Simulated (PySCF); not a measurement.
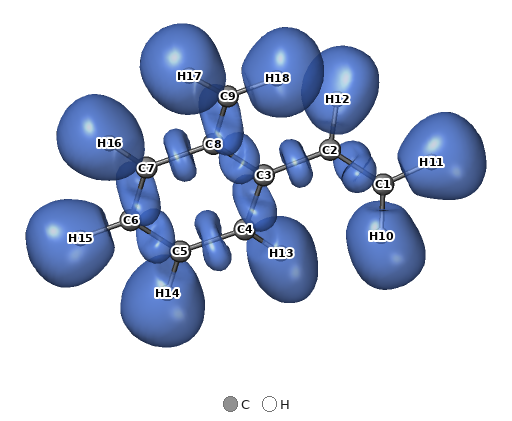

The picture shows: C₉H₉ (SMILES C=Cc1ccccc1[CH2+]) (charge +1). Isosurface of the electron localisation function at 0.8 (blue), seen at an oblique angle. Only the valence region is drawn (cores and ρ < 0.01 e/Å³ removed).

Geometry: GFN2-xTB.

Computed with PySCF 2.14.0, PBE0/pcSseg-1, SCF density, gas phase, non-relativistic.

The calculation's input:

```
{"job": {"kind": "nmr", "xc": "PBE0", "basis": "pcSseg-1"}, "charge": 1, "multiplicity": 1}
C      2.841098     0.327632    -0.519366
C      1.835262    -0.308459     0.100277
C      0.449490     0.071115     0.019672
C      0.072308     1.372116    -0.311155
C     -1.252261     1.768973    -0.304986
C     -2.282703     0.873398     0.037981
C     -1.973866    -0.414434     0.352254
C     -0.610793    -0.884991     0.323355
C     -0.381671    -2.213777     0.494385
H      2.690198     1.168655    -1.175526
H      3.857043    -0.013227    -0.411600
H      2.070631    -1.176866     0.699021
H      0.834554     2.102400    -0.534148
H     -1.501640     2.792390    -0.546332
H     -3.305742     1.215502     0.049151
H     -2.747312    -1.123025     0.607898
H     -1.199703    -2.890845     0.688763
H      0.596350    -2.660242     0.418698
```

Run with:

```sh
OMP_NUM_THREADS=1 python probes_run.py task.json out
```

> What do the ELF domains correspond to?

The ELF exceeds this value in nine regions between bonded C–C atoms (shared pairs) and nine regions around hydrogen nuclei.

Values along some short contacts:
C–C (1.34 Å): the ELF peaks at about 0.95 between the atoms; a short, multiple covalent bond. C–H (1.08 Å): the ELF climbs to about 1 towards the hydrogen, as it does in any bond to H; an ordinary covalent bond to hydrogen.

Time and hardware: the PBE0/pcSseg-1 NMR shielding run behind this (18 atoms in its input) took 34 s on one thread of Arm Neoverse V2, with a peak memory of 0.87 GiB. The host was shared with other jobs, which can slow a run.
